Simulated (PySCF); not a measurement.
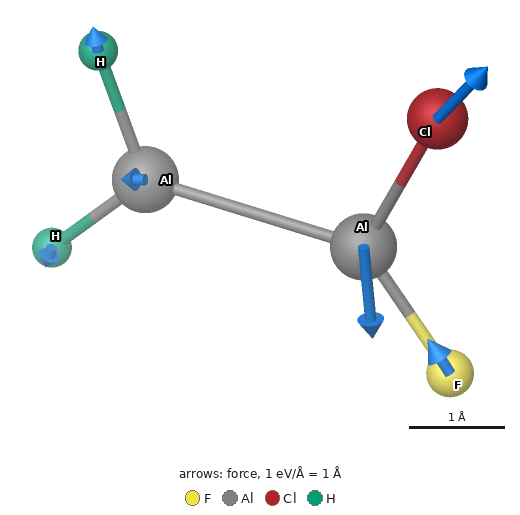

Starting geometry of Al$_{2}$H$_{2}$ClF with the computed forces as blue arrows. A ball-and-stick model, seen at a tilt.

Computed with RKS PBE0-D4/def2-TZVP, density fitting (PySCF 2.14.0). 

What follows when this structure is relaxed?

It isn't relaxed: the largest force vector, on an Al atom, is 1.15 eV/Å. The final displacements have little in common with the starting forces (cosine between the two patterns 0.18). The Cl atom moves most after the best rigid fit: 0.36 Å. By element the largest moves are Cl 0.36 Å, H 0.25 Å, F 0.19 Å, Al 0.11 Å. Some distances before and after: Al–Al 2.523 → 2.585 Å, Al–Cl 2.046 → 2.100 Å, Al–H 1.569 → 1.587 Å, Al–F 1.664 → 1.650 Å. Among the angles between lasting bonds that change: Al–Al–Cl 111.1° → 123.1°, F–Al–Al 130.4° → 121.6°, Al–Al–H 129.4° → 120.6°. The energy falls by 0.094 eV in 8 geometry steps.

The PBE0-D4/def2-TZVP relaxation behind this (6 atoms in its input) took 2.1 min on 2 threads of Arm Neoverse V1. The host was shared with other jobs.
